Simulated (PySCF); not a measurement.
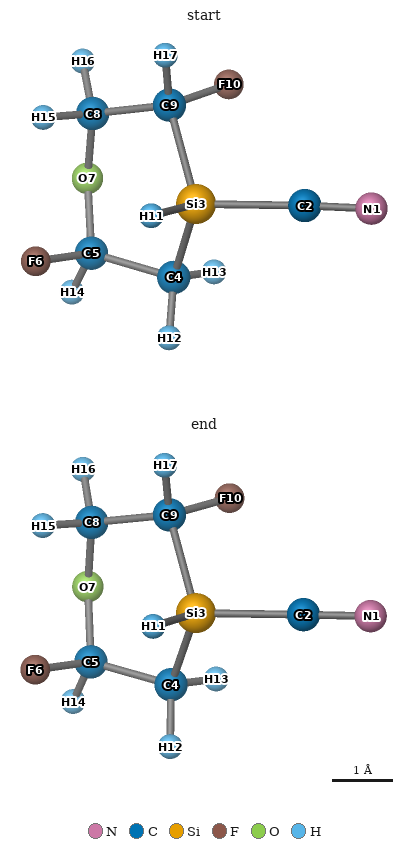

The structure of C$_{5}$H$_{7}$F$_{2}$NOSi before (top) and after (bottom) a relaxation, at one scale.

A ball-and-stick model, seen at a tilt.

The start comes from GFN2-xTB. Its atoms were then displaced at random by about 0.01 Å.

Level of theory: PySCF, PBE0-D3(BJ)/def2-SVP geometry optimisation, gas phase. 

Q: What changed between the two?

A: F10 moves most after the best rigid fit: 0.084 Å. By element the largest moves are F 0.084 Å, H 0.068 Å, C 0.054 Å, N 0.040 Å, O 0.015 Å, Si 0.002 Å. Near-neighbour distances that change, for instance: C4–C5 1.563 → 1.524 Å, C2–Si3 1.876 → 1.855 Å, C4–H12 1.079 → 1.100 Å, C9–H17 1.085 → 1.104 Å. Among the angles between lasting bonds that change: C5–C4–H13 104.4° → 108.7°, Si3–C4–H13 112.3° → 108.2°, F10–C9–H17 104.9° → 108.6°. The energy falls by 11.6 kJ/mol in 7 geometry steps. Cost: 87 s on 1 thread of Intel(R) Xeon(R) 6975P-C, with other jobs on the host.
